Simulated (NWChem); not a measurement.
## Single-point calculation of O3

- system: O3
- method: TPSS/def2-SVPD, RKS, dispersion D3(BJ) (NWChem 7.3.0)

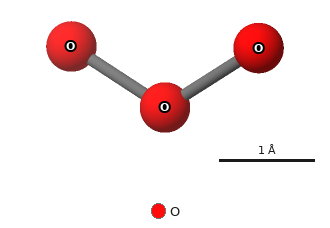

Fig. 1: The structure (ball-and-stick view, seen at a tilt). Bond lengths as drawn: O–O 1.24 Å.

### Input
```
start work
title "O3"
memory 2200 mb

geometry units angstrom noautosym nocenter noautoz
  O     0.848700   -0.535900    0.409500
  O    -0.228900   -0.317600   -0.159400
  O    -0.619800    0.853500   -0.250100
end

basis spherical bse
  * library def2-SVPD
end

dft
  xc xtpss03 ctpss03
  disp vdw 4
  grid fine
  convergence energy 1e-08
  iterations 100
  mulliken
  noprint "final vectors analysis"
end

task dft
```

Launch command:
```bash
nwchem work.nw > work.out
```

### The program's output
```
Northwest Computational Chemistry Package (NWChem) 7.3.0
             --------------------------------------------------------

           Job information
           ---------------

    nwchem branch   = 7.3.0
    use scalapack   = T
    input           = work.nw
    prefix          = work.
    data base       = ./work.db
    status          = startup
    nproc           =        1

           Memory information
           ------------------

    heap     =     72089594 doubles =      550.0 Mbytes
    stack    =     72089599 doubles =      550.0 Mbytes
    global   =    144179200 doubles =     1100.0 Mbytes (distinct from heap & stack)
    total    =    288358393 doubles =     2200.0 Mbytes
    verify   = yes
    hardfail = no

           Directory information
           ---------------------

  0 permanent = .
  0 scratch   = .

                                NWChem Input Module
                                -------------------

                                        O3
                                        --

 Scaling coordinates for geometry "geometry" by  1.889725989
 (inverse scale =  0.529177249)

                             Geometry "geometry" -> ""
                             -------------------------

 Output coordinates in angstroms (scale by  1.889725989 to convert to a.u.)

  No.       Tag          Charge          X              Y              Z
 ---- ---------------- ---------- -------------- -------------- --------------
    1 O                    8.0000     0.84870000    -0.53590000     0.40950000
    2 O                    8.0000    -0.22890000    -0.31760000    -0.15940000
    3 O                    8.0000    -0.61980000     0.85350000    -0.25010000

      Atomic Mass
      -----------

      O                 15.994910

 Effective nuclear repulsion energy (a.u.)      70.6416534451

            Nuclear Dipole moment (a.u.)
            ----------------------------
        X                 Y               Z
 ---------------- ---------------- ----------------
     0.0000000000     0.0000000000     0.0000000000

            XYZ format geometry
            -------------------
     3
 geometry
 O                     0.84870000    -0.53590000     0.40950000
 O                    -0.22890000    -0.31760000    -0.15940000
 O                    -0.61980000     0.85350000    -0.25010000

 ==============================================================================
                                internuclear distances
 ------------------------------------------------------------------------------
       center one      |      center two      | atomic units |  angstroms
 ------------------------------------------------------------------------------
    2 O                |   1 O                |     2.33939  |     1.23795
    3 O                |   2 O                |     2.33937  |     1.23794
 ------------------------------------------------------------------------------
                         number of included internuclear distances:          2
 ==============================================================================

 ==============================================================================
                                 internuclear angles
 ------------------------------------------------------------------------------
        center 1       |       center 2       |       center 3       |  degrees
 ------------------------------------------------------------------------------
    1 O                |   2 O                |   3 O                |   118.38
 ------------------------------------------------------------------------------
                            number of included internuclear angles:          1
 ==============================================================================

 Summary of "ao basis" -> "" (spherical)
 ------------------------------------------------------------------------------
       Tag                 Description            Shells   Functions and Types
 ---------------- ------------------------------  ------  ---------------------
 *                         def2-SVPD                  on all atoms

                                 NWChem DFT Module
                                 -----------------

                                        O3

                      Basis "ao basis" -> "ao basis" (spherical)
                      -----
  [basis functions not shown]

 Summary of "ao basis" -> "ao basis" (spherical)
 ------------------------------------------------------------------------------
       Tag                 Description            Shells   Functions and Types
 ---------------- ------------------------------  ------  ---------------------
 O                         def2-SVPD                 9       23   4s3p2d

 Summary of "ao basis" -> "ao basis" (spherical)
 ------------------------------------------------------------------------------
       Tag                 Description            Shells   Functions and Types
 ---------------- ------------------------------  ------  ---------------------
 O                         def2-SVPD                 9       23   4s3p2d

  Caching 1-el integrals
  itol2e modified to match energy
  convergence criterion.
  tol_rho modified to match energy
  convergence criterion.

            General Information
            -------------------
          SCF calculation type: DFT
          Wavefunction type:  closed shell.
          No. of atoms     :     3
          No. of electrons :    24
           Alpha electrons :    12
            Beta electrons :    12
          Charge           :     0
          Spin multiplicity:     1
          Use of symmetry is: off; symmetry adaption is: off
          Maximum number of iterations: 100
          AO basis - number of functions:    69
                     number of shells:    27
          Convergence on energy requested:  1.00D-08
          Convergence on density requested:  1.00D-05
          Convergence on gradient requested:  5.00D-04

              XC Information
              --------------
                  TPSS metaGGA Exchange Functional  1.000
             TPSS03 metaGGA Correlation Functional  1.000

             Grid Information
             ----------------
          Grid used for XC integration:  fine
          Radial quadrature: Mura-Knowles
          Angular quadrature: Lebedev.
          Tag              B.-S. Rad. Rad. Pts. Rad. Cut. Ang. Pts.
          ---              ---------- --------- --------- ---------
          O                   0.60       70          10.0       590
          Grid pruning is: on
          Number of quadrature shells:   210
          Spatial weights used:  Erf1

          Convergence Information
          -----------------------
          Convergence aids based upon iterative change in
          total energy or number of iterations.
          Levelshifting, if invoked, occurs when the
          HOMO/LUMO gap drops below (HL_TOL):  1.00D-02
          DIIS, if invoked, will attempt to extrapolate
          using up to (NFOCK): 10 stored Fock matrices.

                    Damping( 0%)  Levelshifting(0.5)       DIIS
                  --------------- ------------------- ---------------
          dE  on:    start            ASAP                start
          dE off:    2 iters        100 iters           100 iters

      Screening Tolerance Information
      -------------------------------
          Density screening/tol_rho:  1.00D-11
          AO Gaussian exp screening on grid/accAOfunc:  18
          CD Gaussian exp screening on grid/accCDfunc:  20
          XC Gaussian exp screening on grid/accXCfunc:  20
          Schwarz screening/accCoul:  1.00D-09

      Dispersion Parameters
      ---------------------

           DFT-D3BJ Model
          s6 scale factor  :        1.000000000000
          s8 scale factor  :        1.943500000000
          a1 parameter     :        0.453500000000
          a2 parameter     :        4.475200000000
              vdW contrib  :       -0.000890815826

      Superposition of Atomic Density Guess
      -------------------------------------

 Sum of atomic energies:        -224.08284630

      Non-variational initial energy
      ------------------------------

 Total energy =    -224.616471
 1-e energy   =    -449.649969
 2-e energy   =     154.391845
 HOMO         =      -0.316938
 LUMO         =      -0.155626

   Time after variat. SCF:      0.1

     ---------------------------------------------
      Total Density - Mulliken Population Analysis
     ---------------------------------------------

    Atom       Charge   Shell Charges
 -----------   ------   -------------------------------------------------------
    1 O    8     8.39   1.99  1.15  0.71  0.00  2.77  1.66  0.11  0.02 -0.01
    2 O    8     7.22   1.99  1.08  0.61 -0.02  2.16  1.31  0.07  0.05 -0.03
    3 O    8     8.39   1.99  1.15  0.71  0.00  2.77  1.66  0.11  0.02 -0.01
   Time prior to 1st pass:      0.1

 Grid_pts file          = ./work.gridpts.0
 Record size in doubles =  12289        No. of grid_pts per rec  =   3070
 Max. records in memory =     46        Max. recs in file   = *********

           Memory utilization after 1st SCF pass:
           Heap Space remaining (MW):       37.97            37965914
          Stack Space remaining (MW):       72.09            72089092

   convergence    iter        energy       DeltaE   RMS-Dens  Diis-err    time
 ---------------- ----- ----------------- --------- --------- ---------  ------
 d= 0,ls=0.0,diis     1   -225.0965517111 -2.96D+02  3.17D-02  2.22D+00     0.4
 d= 0,ls=0.0,diis     2   -224.3758162013  7.21D-01  2.24D-02  1.04D+01     0.7
 d= 0,ls=0.0,diis     3   -225.2894352689 -9.14D-01  3.32D-03  1.16D-01     1.1
 d= 0,ls=0.0,diis     4   -225.2981091381 -8.67D-03  1.07D-03  1.74D-02     1.4
 d= 0,ls=0.0,diis     5   -225.2997217747 -1.61D-03  3.75D-04  2.20D-04     1.7
  Resetting Diis
 d= 0,ls=0.0,diis     6   -225.2995946800  1.27D-04  2.80D-04  1.41D-03     2.0
 d= 0,ls=0.0,diis     7   -225.2997442504 -1.50D-04  3.62D-05  1.57D-06     2.3
 d= 0,ls=0.0,diis     8   -225.2997423592  1.89D-06  4.21D-05  2.09D-05     2.6
 d= 0,ls=0.0,diis     9   -225.2997439192 -1.56D-06  1.69D-05  4.57D-06     2.9
 d= 0,ls=0.0,diis    10   -225.2997443882 -4.69D-07  3.02D-06  8.77D-08     3.2
 d= 0,ls=0.0,diis    11   -225.2997443966 -8.38D-09  1.13D-07  2.45D-10     3.5

         Total DFT energy =     -225.299744396621
      One electron energy =     -448.567111305365
           Coulomb energy =      178.180274980131
    Exchange-Corr. energy =      -25.553670700693
 Nuclear repulsion energy =       70.641653445132

    Dispersion correction =       -0.000890815826

 Numeric. integr. density =       23.999999914152

     Total iterative time =      3.4s

     ---------------------------------------------
      Total Density - Mulliken Population Analysis
     ---------------------------------------------

    Atom       Charge   Shell Charges
 -----------   ------   -------------------------------------------------------
    1 O    8     8.11   1.99  1.17  0.73  0.06  2.72  1.33  0.09  0.02 -0.02
    2 O    8     7.77   1.99  1.19  0.59 -0.08  2.73  1.24  0.05  0.06 -0.00
    3 O    8     8.11   1.99  1.17  0.73  0.06  2.72  1.33  0.09  0.02 -0.02

     -------------------------------------------
      Total Density - Lowdin Population Analysis
     -------------------------------------------

    Atom       Charge   Shell Charges
 -----------   ------   -------------------------------------------------------
    1 O    8     7.92   1.98  0.91  0.50  0.13  2.57  1.38  0.17  0.04  0.24
    2 O    8     8.16   1.97  0.85  0.38  0.13  2.52  1.25  0.19  0.11  0.76
    3 O    8     7.92   1.98  0.91  0.50  0.13  2.57  1.38  0.17  0.04  0.24

 center of mass
 --------------
 x =   0.00000000 y =   0.00000000 z =  -0.00000000

 moments of inertia (a.u.)
 ------------------
          78.376743537279          52.042070993196         -30.789419812712
          52.042070993196          80.679668277496          21.835735275392
         -30.789419812712          21.835735275392         129.851700295475

     Multipole analysis of the density
     ---------------------------------

     L   x y z        total         alpha         beta         nuclear
     -   - - -        -----         -----         ----         -------
     0   0 0 0     -0.000000    -12.000000    -12.000000     24.000000

     1   1 0 0     -0.136185     -0.068093     -0.068093      0.000000
     1   0 1 0     -0.188940     -0.094470     -0.094470      0.000000
     1   0 0 1     -0.094834     -0.047417     -0.047417      0.000000

     2   2 0 0    -12.230362    -22.639766    -22.639766     33.049170
     2   1 1 0      0.467057     13.248187     13.248187    -26.029316
     2   1 0 1     -0.655127     -8.027368     -8.027368     15.399609
     2   0 2 0    -12.425372    -22.161357    -22.161357     31.897341
     2   0 1 1      0.100080      5.510711      5.510711    -10.921342
     2   0 0 2    -11.297169     -9.300335     -9.300335      7.303501

 Task  times  cpu:        3.5s     wall:        3.5s
 Total times  cpu:        3.5s     wall:        3.5s
```

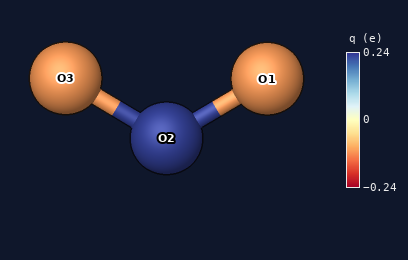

Fig. 2: Mulliken charges, as the colour of each atom (ball-and-stick view, seen on its broad side; atoms are numbered from 1 in the order of the input). By element: O −0.11 to +0.23 e.

### Summary

```csv
quantity,value
outcome,converged
total energy,−225.299744 hartree
dispersion energy,−0.000891 hartree
basis functions,69
dipole moment,0.64 D
hardware,"1 thread of AMD EPYC (Zen 4), 64 GiB of memory available, shared host"
wall time,4.2 s
peak memory,0.11 GiB
```
